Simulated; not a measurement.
# What a change does: single-point calculation on SiH5F

System: SiH5F.
Method of run A: RHF/def2-SVPD.

Text and figures count atoms from 1; the logs count them from 0 in places.

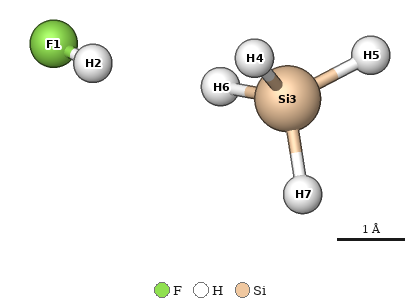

The structure as given in the input (ball-and-stick view, seen at a tilt; atoms are numbered from 1 in the order of the input). Bond lengths as drawn: F–H 0.90 Å and H–Si 1.48 to 1.49 Å.

The input, run A:
```yaml
crystal:
  periodic: [false, false, false]
  atoms:
    - { symbol: F, position_ang: [0.705325, -0.092497, -3.953297] }
    - { symbol: H, position_ang: [0.459722, 0.043005, -3.097049] }
    - { symbol: Si, position_ang: [-0.172961, -0.015954, 1.164843] }
    - { symbol: H, position_ang: [1.131044, 0.157261, 1.842411] }
    - { symbol: H, position_ang: [-0.772852, -1.316044, 1.538315] }
    - { symbol: H, position_ang: [0.044938, 0.005745, -0.304613] }
    - { symbol: H, position_ang: [-1.08674, 1.090056, 1.527299] }
basis:
  gaussian: { orbitals: def2-SVPD }
hamiltonian:
  xc: hf
output:
  forces: true
```

Launched with:
```bash
dft run input.yaml --threads 1 --pin off --max-ram 2560MiB --backend cpu --events-out ev --progress --plain --runs-dir out
```

Hardware: 1 thread of Arm Neoverse V2, 112 GiB of memory available, shared host.

Output (run A):
```
Engine: dft, aarch64-unknown-linux-gnu
Functional definition: HF
  exchange = exact_x
  correlation = 0
846 factors; integrals over basis functions are off by at most 9.5e-4 eV
mean field evaluation 1: about -10640.9570 eV, gradient 2.5e1 eV
mean field evaluation 2: about -10640.9575 eV, gradient 2.5e1 eV
mean field evaluation 4: about -10642.4248 eV, gradient 2.1e0 eV
mean field evaluation 8: about -10642.4462 eV, gradient 7.4e-2 eV
mean field -10642.44619353 eV, -391.1026839032 hartree, gradient 9.8e-6 eV, S^2 0.000000; 0 other end points of the search recorded, 0 dependent functions left out
the calculation of the forces begins
reference -10642.44619353 eV, -391.1026839032 hartree; 14, 14 occupied and 73, 73 virtual orbitals, 846 factors
Total energy: -10642.44619353 eV, -391.1026839032 hartree
Atom 0 at     0.705325    -0.092497    -3.953297 Å, force    -0.022999     0.018153     0.052505 eV/Å
Atom 1 at     0.459722     0.043005    -3.097049 Å, force     0.022367    -0.021765    -0.030218 eV/Å
Atom 2 at    -0.172961    -0.015954     1.164843 Å, force     0.018049    -0.004199    -0.094277 eV/Å
Atom 3 at     1.131044     0.157261     1.842411 Å, force     0.000623     0.001686     0.027444 eV/Å
Atom 4 at    -0.772852    -1.316044     1.538315 Å, force    -0.007051    -0.004097     0.026162 eV/Å
Atom 5 at     0.044938     0.005745    -0.304613 Å, force    -0.002409     0.004702    -0.008558 eV/Å
Atom 6 at    -1.086740     1.090056     1.527299 Å, force    -0.008581     0.005520     0.026942 eV/Å
Dipole moment:    -0.117323     0.057126     0.447359 e Å
```

The input of run B differs as follows (lines with − go, lines with + come):
```diff
-    - { symbol: F, position_ang: [0.705325, -0.092497, -3.953297] }
-    - { symbol: H, position_ang: [0.459722, 0.043005, -3.097049] }
+    - { symbol: F, position_ang: [1.05361, -0.653931, -3.292566] }
+    - { symbol: H, position_ang: [0.485858, 0.045441, -3.273103] }
```

Predict how the results change.

With the same method and basis, run B lies 0.48 kcal/mol higher. The largest force goes from 0.096 to 0.233 eV/Å.

Output (run B):
```
Engine: dft, aarch64-unknown-linux-gnu
Functional definition: HF
  exchange = exact_x
  correlation = 0
846 factors; integrals over basis functions are off by at most 9.5e-4 eV
mean field evaluation 1: about -10640.9444 eV, gradient 2.5e1 eV
mean field evaluation 2: about -10640.9449 eV, gradient 2.5e1 eV
mean field evaluation 4: about -10642.4037 eV, gradient 2.1e0 eV
mean field evaluation 8: about -10642.4252 eV, gradient 7.6e-2 eV
mean field -10642.42529109 eV, -391.1019157526 hartree, gradient 1.0e-5 eV, S^2 0.000000; 0 other end points of the search recorded, 0 dependent functions left out
the calculation of the forces begins
reference -10642.42529109 eV, -391.1019157526 hartree; 14, 14 occupied and 73, 73 virtual orbitals, 846 factors
Total energy: -10642.42529109 eV, -391.1019157526 hartree
Atom 0 at     1.053610    -0.653931    -3.292566 Å, force    -0.041644     0.055805    -0.021545 eV/Å
Atom 1 at     0.485858     0.045441    -3.273103 Å, force     0.047291    -0.062188     0.018364 eV/Å
Atom 2 at    -0.172961    -0.015954     1.164843 Å, force     0.056551    -0.025993    -0.224541 eV/Å
Atom 3 at     1.131044     0.157261     1.842411 Å, force    -0.003191     0.007884     0.057605 eV/Å
Atom 4 at    -0.772852    -1.316044     1.538315 Å, force    -0.018306    -0.003676     0.055250 eV/Å
Atom 5 at     0.044938     0.005745    -0.304613 Å, force    -0.016713     0.010251     0.052960 eV/Å
Atom 6 at    -1.086740     1.090056     1.527299 Å, force    -0.023987     0.017917     0.061908 eV/Å
Dipole moment:    -0.245502     0.297049     0.035629 e Å
```

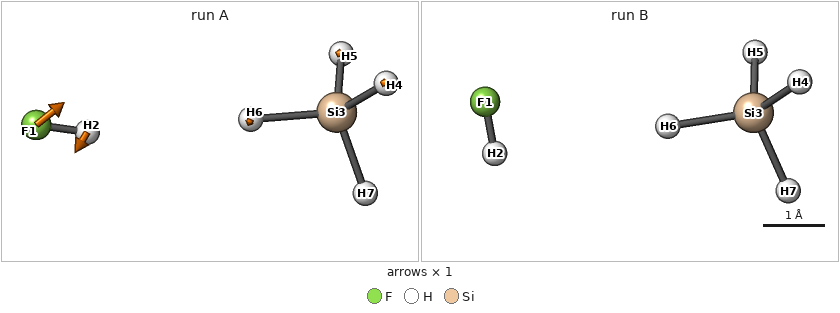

The two input geometries at one scale (ball-and-stick view, seen at a tilt). The orange arrows on the first give the shifts of the atoms after the best rigid fit, at true length. The largest move after the best rigid fit is that of F1, 0.61 Å. Largest moves by element: F 0.61 Å, H 0.41 Å, Si 0.06 Å.

The two runs side by side:

| quantity | run A | run B |
| --- | --- | --- |
| outcome | converged | converged |
| total energy (hartree) | −391.102684 | −391.101916 |
| largest force (eV/Å) | 0.096 | 0.233 |
| basis functions | 87 | 87 |
| wall time (shared host) | 0.7 s | 0.73 s |
